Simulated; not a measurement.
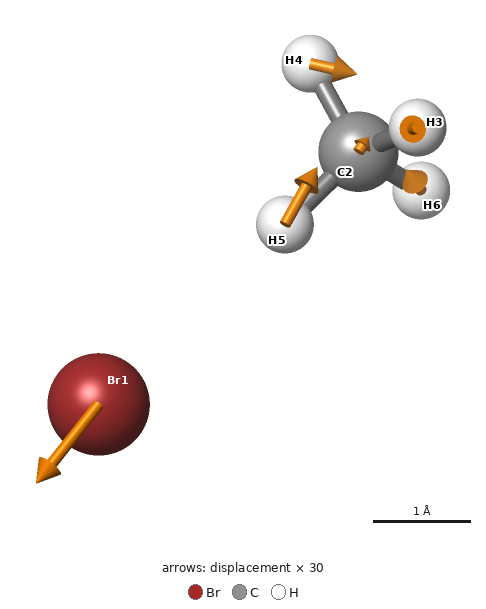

A relaxation of CH₄Br (charge −1). The starting structure is drawn; orange arrows show the displacements, 30 times their true length. The two geometries are superimposed by the best rigid fit.

The picture is a ball-and-stick view, seen from a free direction.

All numbers below come from RKS PBE0-D4/def2-TZVPD. Set-up: force threshold 0.005 eV/Å; at most 200 steps.

**Which element moves most?**

Bromine: up to 0.036 Å, against 0.024 Å for hydrogen.

**Describe the change and its energy.**

The largest move after the best rigid fit is that of Br1, 0.036 Å. Largest moves by element: Br 0.036 Å, H 0.024 Å, C 0.006 Å. Some distances before and after: C2–H3 1.107 → 1.092 Å. The energy falls by 1.48 kJ/mol in 4 geometry steps. Largest force component: 0.52 eV/Å at the start, 0.0016 eV/Å at the end. The run took about 24 core-seconds on a shared host.

Limits of the set-up: the start holds two separate molecules, 2.8 Å apart at their closest, whose relative position is a soft coordinate.
